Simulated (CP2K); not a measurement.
# KF (SMILES [F][K]): HF/3-21G

What is the vertical ionisation energy of KF at HF/3-21G? 

The results are computed with CP2K 2026.2.

10 further runs of the same task are left out: 8 that didn't finish, 2 set aside as unsound or not needed.

## 1. Starting point

The species is KF (2 atoms), meant as a singlet with charge 0. SMILES: `[F][K]`. The coordinates come from a PBE0-D4/def2-TZVP relaxation.

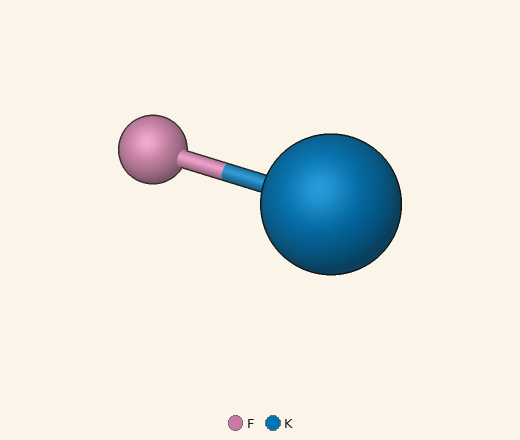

Viewed from a chosen angle; fluorine pink, potassium blue.

## 2. A single-point energy at HF/3-21G

The input, qs.inp:

```
&GLOBAL
    PROJECT_NAME qs
    RUN_TYPE ENERGY
    PRINT_LEVEL MEDIUM
&END GLOBAL
&FORCE_EVAL
    METHOD Quickstep
    &DFT
        BASIS_SET_FILE_NAME ./3_21g.basis
        POTENTIAL_FILE_NAME POTENTIAL
        &QS
            METHOD GAPW
            EPS_DEFAULT 1.0E-10
        &END QS
        &MGRID
            CUTOFF 280
            REL_CUTOFF 50
            NGRIDS 4
        &END MGRID
        ! no periodic images
        &POISSON
            PERIODIC NONE
            POISSON_SOLVER MULTIPOLE
        &END POISSON
        &SCF
            SCF_GUESS ATOMIC
            EPS_SCF 1.0E-07
            MAX_SCF 80
            ADDED_MOS 5
            &DIAGONALIZATION
                ALGORITHM STANDARD
            &END DIAGONALIZATION
            &MIXING
                METHOD DIRECT_P_MIXING
                ALPHA 0.4
            &END MIXING
        &END SCF
        ! exchange and correlation
        &XC
            &XC_FUNCTIONAL NONE
            &END XC_FUNCTIONAL
            &HF
                FRACTION 1
                &SCREENING
                    EPS_SCHWARZ 1.0E-10
                &END SCREENING
                &MEMORY
                    MAX_MEMORY 1050
                &END MEMORY
            &END HF
        &END XC
        ! extra output
        &PRINT
            &MOMENTS
                PERIODIC F
                REFERENCE COM
                MAX_MOMENT 1
            &END MOMENTS
            &MO ON
                ENERGIES T
                OCCUPATION_NUMBERS T
                NDIGITS 6
                &EACH
                    QS_SCF 0
                &END EACH
                ADD_LAST NUMERIC
            &END MO
            &LOWDIN ON
            &END LOWDIN
            &HIRSHFELD OFF
            &END HIRSHFELD
        &END PRINT
    &END DFT
    ! atoms, cell and kinds
    &SUBSYS
        ! box in angstrom
        &CELL
            ABC 11.3 10.1 10.3
            PERIODIC NONE
        &END CELL
        &COORD
            F      0.946100    -0.362400     0.470400
            K     -0.916600     0.302200    -0.466300
        &END COORD
        &TOPOLOGY
            &CENTER_COORDINATES
            &END CENTER_COORDINATES
        &END TOPOLOGY
        &KIND F
            BASIS_SET 3-21G
            POTENTIAL ALL
            LEBEDEV_GRID 194
            RADIAL_GRID 100
        &END KIND
        &KIND K
            BASIS_SET 3-21G
            POTENTIAL ALL
            LEBEDEV_GRID 194
            RADIAL_GRID 100
        &END KIND
    &END SUBSYS
&END FORCE_EVAL
```

Command:

```
$ OMP_NUM_THREADS=1 cp2k.psmp -i qs.inp > qs.out 2>&1
```

Standard output:

```text
CP2K| version string:                                       CP2K version 2026.2
 CP2K| Input file name                                                    qs.inp

 GLOBAL| Basis set file name                                       ./3_21g.basis
 GLOBAL| Potential file name                                           POTENTIAL
 GLOBAL| Coordinate file name                                      __STD_INPUT__
 GLOBAL| Method name                                                        CP2K
 GLOBAL| Project name                                                         qs
 GLOBAL| Run type                                                         ENERGY
 GLOBAL| FFT library                                                       FFTW3
 GLOBAL| Diagonalization library                                       ScaLAPACK
 GLOBAL| Global print level                                               MEDIUM
 GLOBAL| Total number of message passing processes                             1
 GLOBAL| Number of threads for this process                                    1
 GLOBAL| CPU model name                                                  UNKNOWN

 CELL| Volume [angstrom^3]:                                          1175.539000
 CELL| Vector a [angstrom]:      11.300     0.000     0.000   |a| =    11.300000
 CELL| Vector b [angstrom]:       0.000    10.100     0.000   |b| =    10.100000
 CELL| Vector c [angstrom]:       0.000     0.000    10.300   |c| =    10.300000
 CELL| Angle (b,c), alpha [degree]:                                    90.000000
 CELL| Angle (a,c), beta  [degree]:                                    90.000000
 CELL| Angle (a,b), gamma [degree]:                                    90.000000
 CELL| Numerically orthorhombic:                                             YES
 CELL| Periodicity                                                          NONE

 GENERATE|  Preliminary Number of Bonds generated:                             0
 GENERATE|  Achieved consistency in connectivity generation.

 PW_GRID| Information for grid number                                          1
 PW_GRID| Cutoff [a.u.]                                                     24.9
 PW_GRID| spherical cutoff:                                                   NO
 PW_GRID|   Bounds   1              0      49                Points:          50
 PW_GRID|   Bounds   2              0      49                Points:          50
 PW_GRID|   Bounds   3              0      49                Points:          50
 PW_GRID| Volume element (a.u.^3)  0.6346E-01     Volume (a.u.^3)      7932.9305
 PW_GRID| Grid span                                                    HALFSPACE

 DFT| Spin restricted Kohn-Sham (RKS) calculation                            RKS
 DFT| Multiplicity                                                             1
 DFT| Number of spin states                                                    1
 DFT| Charge                                                                   0
 DFT| Self-interaction correction (SIC)                                       NO
 DFT| Cutoffs: density                                              1.000000E-10
 DFT|          gradient                                             1.000000E-10
 DFT|          tau                                                  1.000000E-10
 DFT|          cutoff_smoothing_range                               0.000000E+00
 DFT| XC density smoothing                                                  NONE
 DFT| XC derivatives                                                          PW

 FUNCTIONAL| NO EXCHANGE-CORRELATION FUNCTIONAL USED.

 QS| Method:                                                                GAPW
 QS| Density plane wave grid type                        NON-SPHERICAL FULLSPACE
 QS| Number of grid levels:                                                    4
 QS| Density cutoff [a.u.]:                                                140.0
 QS| Multi grid cutoff [a.u.]: 1) grid level                               140.0
 QS|                           2) grid level                                46.7
 QS|                           3) grid level                                15.6
 QS|                           4) grid level                                 5.2
 QS| Grid level progression factor:                                          3.0
 QS| Relative density cutoff [a.u.]:                                        25.0
 QS| Interaction thresholds: eps_pgf_orb:                                1.0E-05
 QS|                         eps_filter_matrix:                          0.0E+00
 QS|                         eps_core_charge:                            1.0E-12
 QS|                         eps_rho_gspace:                             1.0E-10
 QS|                         eps_rho_rspace:                             1.0E-10
 QS|                         eps_gvg_rspace:                             1.0E-05
 QS|                         eps_ppl:                                    1.0E-02
 QS|                         eps_ppnl:                                   1.0E-07
 QS| GAPW|      One center basis from orbital basis primitives
 QS| GAPW|                   eps_fit:                                    1.0E-04
 QS| GAPW|                   eps_iso:                                    1.0E-12
 QS| GAPW|                   eps_svd:                                    1.0E-08
 QS| GAPW|                   eps_cpc:                                    1.0E-10
 QS| GAPW|   atom-r-grid: quadrature:                                     GC_LOG
 QS| GAPW|      atom-s-grid:  max l :                                          2
 QS| GAPW|      max_l_rho0 :                                                   2

 ATOMIC KIND INFORMATION
[... 151 lines left out ...]
  Step     Update method      Time    Convergence         Total energy    Change
[... 1 line left out ...]
  Decoupling Energy:                                               0.0004034665
[... 2 lines left out ...]
  Decoupling Energy:                                               0.0013102620
[... 1 line left out ...]
  Decoupling Energy:                                               0.0020707095
[... 1 line left out ...]
  Decoupling Energy:                                               0.0025692713
[... 1 line left out ...]
  Decoupling Energy:                                               0.0028564806
[... 1 line left out ...]
  Decoupling Energy:                                               0.0031300408
[... 1 line left out ...]
  Decoupling Energy:                                               0.0031525637
[... 1 line left out ...]
  Decoupling Energy:                                               0.0031757621
[... 1 line left out ...]
  Decoupling Energy:                                               0.0030582198
[... 1 line left out ...]
  Decoupling Energy:                                               0.0030829991
[... 1 line left out ...]
  Decoupling Energy:                                               0.0030824752
[... 1 line left out ...]
  Decoupling Energy:                                               0.0030823952
[... 1 line left out ...]
  Decoupling Energy:                                               0.0030824198
[... 1 line left out ...]
  Decoupling Energy:                                               0.0030824209
[... 1 line left out ...]
  Decoupling Energy:                                               0.0030824189
[... 2 lines left out ...]
  *** SCF run converged in    15 steps ***

  Electronic density on regular grids:        -17.0103771159       10.9896228841
  Core density on regular grids:               28.0000000000        0.0000000000
  Hard and soft densities (Lebedev):          -28.5426126855      -17.5529911436
  Total Rho_soft + Rho1_hard - Rho1_soft      -27.9999986578
  Total charge density (r-space):               0.0000013422
  Total Rho_soft + Rho0_soft (g-space):         0.0000011795

  Overlap energy of the core charge distribution:               0.00000000000000
  Self energy of the core charge distribution:               -359.15393926072323
  Core Hamiltonian energy:                                   -356.55267875641533
  Hartree energy:                                              62.77005825256303
  Exchange-correlation energy:                                  0.00000000000000
  Hartree-Fock Exchange energy:                               -42.98200631390530

  GAPW| Exc from hard and soft atomic rho1:                     0.00000000000000
  GAPW| local Eh = 1 center integrals:                          0.88701433593964

  Total energy:                                              -695.03155174254130

 MO| EIGENVALUES AND OCCUPATION NUMBERS
 MO|
 MO|  Index      Eigenvalue [a.u.]        Eigenvalue [eV]             Occupation
 MO|      1            -132.590023           -3607.958020               2.000000
 MO|      2             -25.781318            -701.545340               2.000000
 MO|      3             -14.388184            -391.522385               2.000000
[... 15 lines of this table left out ...]
 MO|     19               0.096195               2.617594               0.000000
 MO| Sum:                                                              28.000000
 MO| E(Fermi):           -0.300374 a.u.         -8.173597 eV
 MO| Band gap:            0.300821 a.u.          8.185769 eV

 !-----------------------------------------------------------------------------!
                     Mulliken Population Analysis

 #  Atom  Element  Kind  Atomic population                           Net charge
       1     F        1          9.798141                             -0.798141
       2     K        2         18.201859                              0.798141
 # Total charge                             28.000000                  0.000000

 !-----------------------------------------------------------------------------!

 LOWDIN POPULATION ANALYSIS

 #  Atom  Element  Kind  Atomic population                           Net charge
       1     F        1          9.753200                             -0.753200
       2     K        2         18.246800                              0.753200
 # Total charge                             28.000000                 -0.000000

 ELECTRIC/MAGNETIC MOMENTS
  Reference Point [Bohr]             10.06804122      9.76037286      9.42588497
  Charges
    Electronic=    -28.00000000    Core=    28.00000000    Total=     0.00000000
  Dipoles are based on the traditional operator.
  Dipole moment [Debye]
    X= -0.7872892E+01 Y=  0.2814097E+01 Z= -0.3964895E+01  Total=      9.2532136

 ENERGY| Total FORCE_EVAL ( QS ) energy [hartree]           -695.031551742541296

 MEMORY| Estimated peak process memory [MiB]                                 602

 -------------------------------------------------------------------------------
 ----                             MULTIGRID INFO                            ----
 -------------------------------------------------------------------------------
 count for grid        1:           3136          cutoff [a.u.]          140.00
 count for grid        2:            277          cutoff [a.u.]           46.67
 count for grid        3:            277          cutoff [a.u.]           15.56
 count for grid        4:             84          cutoff [a.u.]            5.19
 total gridlevel count  :           3774

 -------------------------------------------------------------------------------
 -                                                                             -
 -                                T I M I N G                                  -
 -                                                                             -
 -------------------------------------------------------------------------------
 SUBROUTINE                       CALLS  ASD         SELF TIME        TOTAL TIME
                                MAXIMUM       AVERAGE  MAXIMUM  AVERAGE  MAXIMUM
 CP2K                                 1  1.0    0.020    0.020    5.073    5.073
 qs_energies                          1  2.0    0.000    0.000    4.730    4.730
 scf_env_do_scf                       1  3.0    0.000    0.000    4.559    4.559
 scf_env_do_scf_inner_loop           15  4.0    0.001    0.001    4.559    4.559
 fft_wrap_pw1pw2                    170  9.3    0.002    0.002    3.290    3.290
 qs_ks_update_qs_env                 15  5.0    0.000    0.000    3.129    3.129
 rebuild_ks_matrix                   15  6.0    0.000    0.000    3.128    3.128
 qs_ks_build_kohn_sham_matrix        15  7.0    0.002    0.002    3.128    3.128
 fft_wrap_pw1pw2_140                 77 10.2    0.034    0.034    3.067    3.067
 fft3d_s                            171 11.3    1.875    1.875    1.886    1.886
 qs_rho_update_rho_low               16  5.0    0.000    0.000    1.560    1.560
 calculate_rho_elec                  16  6.0    0.070    0.070    1.558    1.558
 density_rs2pw                       16  7.0    0.001    0.001    1.442    1.442
 pw_gather_s                         94 10.8    1.076    1.076    1.076    1.076
 sum_up_and_integrate                15  8.0    0.000    0.000    0.863    0.863
 -------------------------------------------------------------------------------

 -------------------------------------------------------------------------------
```

It took 5.4 s on 1 thread of Arm Neoverse V1, shared host; peak memory 0.59 GiB.

(Continued in part 2 of 2.)
